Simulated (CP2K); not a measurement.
# NEXAFS of trifluoromethyloxirane from linear-response TDDFT, part 3 of 3

Wanted: line positions and strengths at the C K edge of trifluoromethyloxirane.

CP2K 2026.2; core excitations of trifluoromethyloxirane by linear-response TDDFT with core-valence separation.

So far. Step 6 (Another basis, C K edge): Against PBEh(45%) in aug-cc-pVDZ, the leading lines move by -0.21 eV (C2, to 289.52), -0.32 eV (C5, to 284.72) and -0.22 eV (C6, to 284.38); the strength of C2's goes from 0.0751 to 0.0829. Step 7 (Full TDDFT, C K edge): Against PBEh(45%) in aug-cc-pVDZ, the leading lines stay where they were.

## Step 8: Another input, C K edge

Level of this step: core excitations by linear-response TDDFT with core-valence separation, all-electron GAPW, PBEh(45%) (CP2K).

In this try the input is made faulty on purpose, to show what that does.

The input, run.inp:

```
&GLOBAL
  PROJECT mol
  RUN_TYPE ENERGY
  PRINT_LEVEL LOW
  PREFERRED_DIAG_LIBRARY SCALAPACK
&END GLOBAL
&FORCE_EVAL
  &DFT
    BASIS_SET_FILE_NAME EMSL_BASIS_SETS
    POTENTIAL_FILE_NAME POTENTIAL
    AUTO_BASIS RI_XAS MEDIUM
    CHARGE 0
    &MGRID
      CUTOFF 300
      REL_CUTOFF 50
      NGRIDS 5
    &END MGRID
    &QS
      METHOD GAPW
    &END QS
    &POISSON
      PERIODIC NONE
      PSOLVER WAVELET
    &END POISSON
    &SCF
      SCF_GUESS ATOMIC
      EPS_SCF 1.0E-07
      MAX_SCF 3
    &END SCF
    &XC
      &XC_FUNCTIONAL
        &HYB_GGA_XC_PBEH
          _BETA 0.45
        &END HYB_GGA_XC_PBEH
      &END XC_FUNCTIONAL
      &HF
        FRACTION 0.45
        &MEMORY
          MAX_MEMORY 4800
        &END MEMORY
      &END HF
    &END XC
    &XAS_TDP
      &DONOR_STATES
        DEFINE_EXCITED BY_INDEX
        ATOM_LIST 2 5 6
        STATE_TYPES 1s 1s 1s
        N_SEARCH 7
        LOCALIZE
      &END DONOR_STATES
      TAMM_DANCOFF T
      N_EXCITED 30
      GRID C 150 200
      &KERNEL
        RI_REGION 3
        &XC_FUNCTIONAL
          &HYB_GGA_XC_PBEH
            _BETA 0.45
          &END HYB_GGA_XC_PBEH
        &END XC_FUNCTIONAL
        &EXACT_EXCHANGE
          FRACTION 0.45
        &END EXACT_EXCHANGE
      &END KERNEL
    &END XAS_TDP
    &LOCALIZE
    &END LOCALIZE
  &END DFT
  &SUBSYS
    &CELL
      ABC 13 13 13
      PERIODIC NONE
    &END CELL
    &TOPOLOGY
      &CENTER_COORDINATES
      &END CENTER_COORDINATES
    &END TOPOLOGY
    &COORD
      F     1.156654    0.781291    1.265224
      C     1.191272    0.235221    0.024233
      F     1.512712    1.222634   -0.871372
      F     2.226785   -0.649596    0.016078
      C    -0.118250   -0.415162   -0.373398
      C    -1.396920    0.060458    0.179155
      O    -0.794059   -1.177079    0.638106
      H    -0.081192   -0.866912   -1.369038
      H    -1.395461    0.869396    0.912352
      H    -2.301541   -0.060250   -0.421341
    &END COORD
    &KIND F
      BASIS_SET aug-cc-pVDZ
      POTENTIAL ALL
    &END KIND
    &KIND C
      BASIS_SET aug-cc-pVDZ
      POTENTIAL ALL
    &END KIND
    &KIND O
      BASIS_SET aug-cc-pVDZ
      POTENTIAL ALL
    &END KIND
    &KIND H
      BASIS_SET aug-cc-pVDZ
      POTENTIAL ALL
    &END KIND
  &END SUBSYS
&END FORCE_EVAL
```

Command:

```console
> OMP_NUM_THREADS=2 cp2k.psmp -i run.inp -o run.out
```

Numbers of over 12 decimals in the logs are rounded to 6 here.

Output:

```text
[banner, memory and clock lines left out]
 [... set-up lines ...]
 [... banner ...]
 TOTAL NUMBERS AND MAXIMUM NUMBERS
  Total number of            - Atomic kinds:                                   4
                             - Atoms:                                         10
                             - Shell sets:                                    71
                             - Shells:                                        78
                             - Primitive Cartesian functions:                140
                             - Cartesian basis functions:                    202
                             - Spherical basis functions:                    188
  Maximum angular momentum of the orbital basis functions:                     2
 SCF PARAMETERS         Density guess:                                    ATOMIC
                        max_scf:                                               3
                        max_scf_history:                                       0
                        max_diis:                                              4
                        eps_scf:                                        1.00E-07
                        eps_scf_history:                                0.00E+00
                        eps_diis:                                       1.00E-01
                        eps_eigval:                                     1.00E-05
                        level_shift [a.u.]:                             0.000000
                        Mixing method:                           DIRECT_P_MIXING
                        No outer SCF
 Extrapolation method: initial_guess
 Number of electrons:                                                         56
 Number of occupied orbitals:                                                 28
 Number of molecular orbitals:                                                28
 Number of orbital functions:                                                188
 Number of independent orbital functions:                                    188
 SCF WAVEFUNCTION OPTIMIZATION
  Step     Update method      Time    Convergence         Total energy    Change
     1 P_Mix/Diag. 0.40E+00   16.4     0.78774700      -491.9407571853 -4.92E+02
     2 P_Mix/Diag. 0.40E+00    3.2     0.44403689      -491.1401847439  8.01E-01
     3 P_Mix/Diag. 0.40E+00    3.1     0.25472071      -490.7795595754  3.61E-01
  Leaving inner SCF loop after reaching     3 steps.
  Electronic density on regular grids:        -39.3777569743       16.6222430257
  Core density on regular grids:               56.0000000000        0.0000000000
  Hard and soft densities (Lebedev):         -230.1335177930     -213.5112769559
  Total Rho_soft + Rho1_hard - Rho1_soft      -55.9999978113
  Total charge density (r-space):               0.0000021887
  Total Rho_soft + Rho0_soft (g-space):         0.0000018565
  Overlap energy of the core charge distribution:               2.78856e-06
  Self energy of the core charge distribution:               -478.169951
  Core Hamiltonian energy:                                    -42.155206
  Hartree energy:                                             118.186455
  Exchange-correlation energy:                                -11.956817
  Hartree-Fock Exchange energy:                               -24.570674
  GAPW| Exc from hard and soft atomic rho1:                   -20.067313
  GAPW| local Eh = 1 center integrals:                        -32.046055
  Total energy:                                              -490.779560
 *******************************************************************************
 *   ___                                                                       *
 *  /   \                                                                      *
 * [ABORT]                                                                     *
 *  \___/     SCF run NOT converged. To continue the calculation regardless,   *
 *    |             please set the keyword IGNORE_CONVERGENCE_FAILURE.         *
 *  O/|                                                                        *
 * /| |                                                                        *
 * / \                                                            qs_scf.F:702 *
 *******************************************************************************
```

Run time: 25 s. Hardware: 2 threads of Arm Neoverse V1, shared host; peak memory 1.7 GiB.

The run stopped without converging, so none of its numbers is a property of the system.

The fault put into the input: the SCF is cut at three steps.

## Step 9: The C K edge level by level

| level | exact exchange (%) | C2 (eV) | C5 (eV) | C6 (eV) |
| --- | --- | --- | --- | --- |
| PBE | 0 | 275.92 | 271.64 | 271.50* |
| PBEh(45%) | 45 | 289.73 | 285.04 | 284.60 |
| PBEh(45%) + GW2X | 45 | 296.71 | 291.28 | 291.01 |

Leading lines; a star marks one with a weaker line over the strength cut below it.

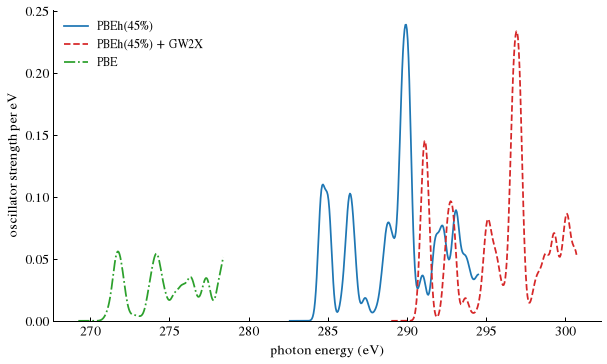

The spectrum at each level.

## Step 10: Outcome

| Quantity | Value |
| --- | --- |
| C 1s ionisation energy, PBEh(45%) + GW2X | C2 300.41, C5 294.93 and C6 294.68 eV |
| C K edge, leading lines, PBEh(45%) + GW2X | C2 296.71 eV, C5 291.28 eV and C6 291.01 eV |

In words: At the C K edge the leading line of C2 moves from 275.9 eV (PBE) to 289.7 eV (PBEh(45%)); with GW2X it lies at 296.7 eV (PBEh(45%)). At PBEh(45%) + GW2X the leading lines run from C6 (bonded to C, O and 2 H) to C2 (bonded to C and 3 F) over 5.70 eV. Lines are vertical, at one geometry, with no vibrational structure. GW2X ionisation energies and lines can be off by 1 to 2 eV either way, and a good line position may hide errors that cancel. These values hold no scalar relativity, about 0.1 eV for C 1s. Rydberg lines, and the discretised continuum above threshold, depend on the basis and the box.

[Banner, clock and machine lines of the logs are left out without a mark of their own.]

[Logs are printed without paths, hosts, clocks, repeated set-up lines and the standing remarks that a program may print on its own settings, such as how far it seeks lower states.]

[Hosts, paths, dates, database ids (printed as entryN), source tags and the programs' standing remarks are cut or masked in the printed files.]
